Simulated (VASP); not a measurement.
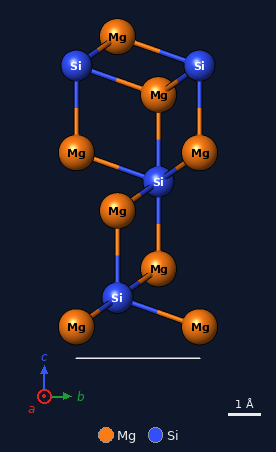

A slab of composition Mg$_{2}$Si, before the relaxation. A ball-and-stick model of the 2 × 1 repeat of the cell, outlined in the plane, without the vacuum, seen along the a axis.

The run lets the atoms move in a fixed cell.

Level of theory: VASP 6.6.1, Kohn-Sham DFT of a periodic cell, PBE, VASP PAW PBE potentials, recommended.

Input
```
  ALGO = Normal
  DIPOL = 0.5 0.5 0.500
  EDIFF = 1E-6
  EDIFFG = -0.01
  ENCUT = 230
  GGA = PE
  IBRION = 2
  IDIPOL = 3
  ISIF = 2
  ISMEAR = 0
  KPAR = 2
  LASPH = T
  LCHARG = F
  LDIPOL = T
  LREAL = F
  LWAVE = F
  NELM = 120
  NSW = 90
  PREC = Accurate
  SIGMA = 0.03
```

Run as
```bash
cat potpaw_PBE.64/Mg/POTCAR potpaw_PBE.64/Si/POTCAR > POTCAR
mpirun -np 2 vasp_std > vasp.out
```

The structure:
```xyz
9
Lattice="4.4959 0.0000 0.0000 -2.2479 3.8935 0.0000 0.0000 0.0000 23.1771" Properties=species:S:1:pos:R:3 pbc="T T T"
Mg    0.0000    0.0000    7.0000
Mg    0.0000    2.5957    8.8354
Mg    2.2479    1.2978   10.6708
Mg    0.0000    0.0000   12.5063
Mg    0.0000    2.5957   14.3417
Mg    2.2479    1.2978   16.1771
Si    2.2479    1.2978    7.9177
Si    0.0000    2.5957   11.5886
Si    0.0000    0.0000   15.2594
```

Q: Predict the outcome.

A: The largest moves, 0.19 Å, are those of Mg atoms. By element the largest moves are Mg 0.19 Å, Si 0.07 Å. The cell stays as it was. Among the contacts that change: Mg–Si 2.753 → 2.679 Å, Mg–Si 2.753 → 2.803 Å, Mg–Si 2.753 → 2.734 Å, Mg–Si 2.753 → 2.759 Å. Bond angles that change, for instance: Si–Mg–Si 109.5° → 114.1°. Over 11 geometry steps the energy falls by 0.134 eV per cell of the calculation. Largest force component: 0.56 eV/Å at the start, 0.0053 eV/Å at the end.

Step by step:

| step | E − E(0), meV/atom | largest force component, eV/Å |
| --- | --- | --- |
| 0 | 0.00 | 0.5628 |
| 1 | -5.51 | 0.4490 |
| 2 | -13.16 | 0.1702 |
| 3 | -13.23 | 0.1819 |
| 4 | -13.94 | 0.0921 |
| 5 | -14.32 | 0.0686 |
| 6 | -14.49 | 0.0430 |
| 7 | -14.70 | 0.0378 |
| 8 | -14.52 | 0.1300 |
| 9 | -14.73 | 0.0433 |
| 10 | -14.88 | 0.0215 |
| 11 | -14.92 | 0.0053 |

After the run, drawn alike:

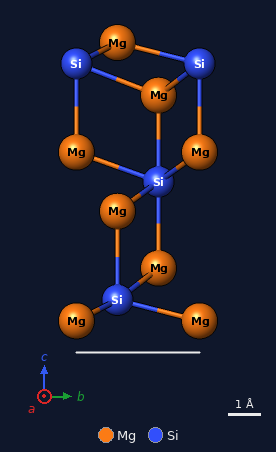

Timing: the PBE relaxation behind this (9 atoms in its input) took 2.7 min of wall time on 2 MPI ranks of Intel Xeon Platinum 8259CL (Skylake/Cascade Lake). The host was shared with other jobs, which can slow a run.
